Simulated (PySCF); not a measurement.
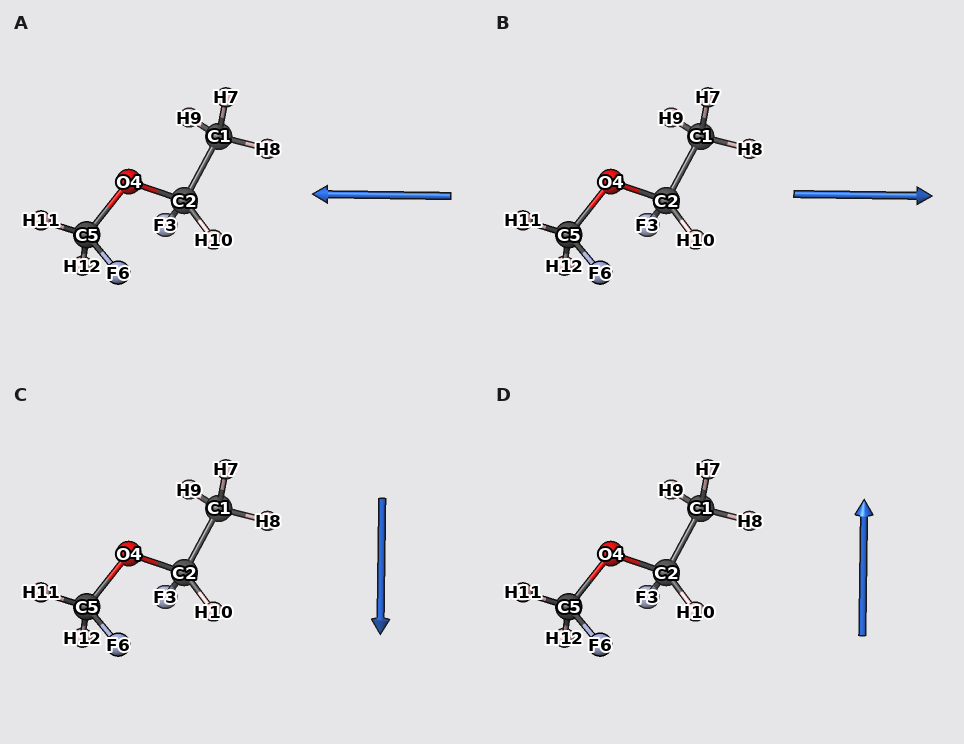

The same molecule four times, each with an arrow. Geometry: a frame of a GFN2-xTB molecular-dynamics simulation, not a minimum. Method: PBE0/def2-SVPD, gas phase (PySCF 2.14.0).

Which arrow points along the dipole moment, from the negative to the positive end?

Answer. D. The dipole moment is 0.52 D; it points from the side of H12 to the side of H7 (the outermost atoms at the two ends).

The TDDFT PBE0/def2-SVPD run behind this (12 atoms in its input) needed 40 s of wall time on one thread (processor not recorded).
